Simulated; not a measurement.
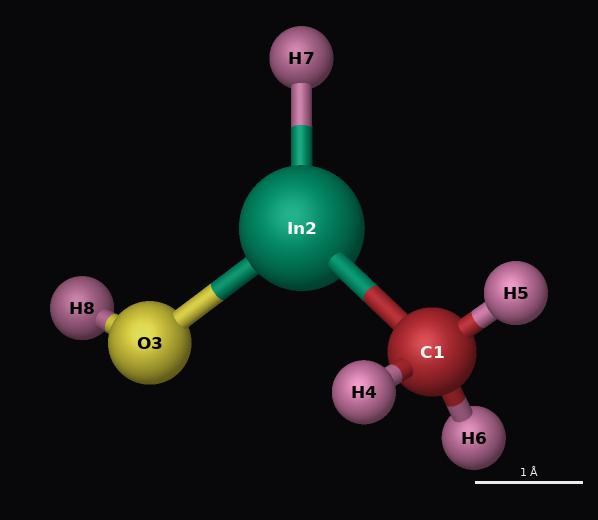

Figure made from data computed with an electronic-structure code.

The atoms are numbered. Geometry: atoms displaced at random (about 0.015 Å) from a stationary point of GFN2-xTB.

Estimate the angles In2–C1–H4, In2–C1–H5, In2–C1–H6, H4–C1–H5, H4–C1–H6, H5–C1–H6, C1–In2–O3, C1–In2–H7, O3–In2–H7, In2–O3–H8.

| angle | degrees |
| --- | --- |
| In2–C1–H4 | 105.8 |
| In2–C1–H5 | 112.6 |
| In2–C1–H6 | 105.4 |
| H4–C1–H5 | 113.6 |
| H4–C1–H6 | 109.3 |
| H5–C1–H6 | 109.8 |
| C1–In2–O3 | 109.4 |
| C1–In2–H7 | 136.2 |
| O3–In2–H7 | 114.3 |
| In2–O3–H8 | 122.2 |

Time and hardware: the CCSD(T)/def2-TZVPP run behind this (8 atoms in its input) needed 3.9 min of wall time on 4 threads (processor not recorded). The program was a development build.
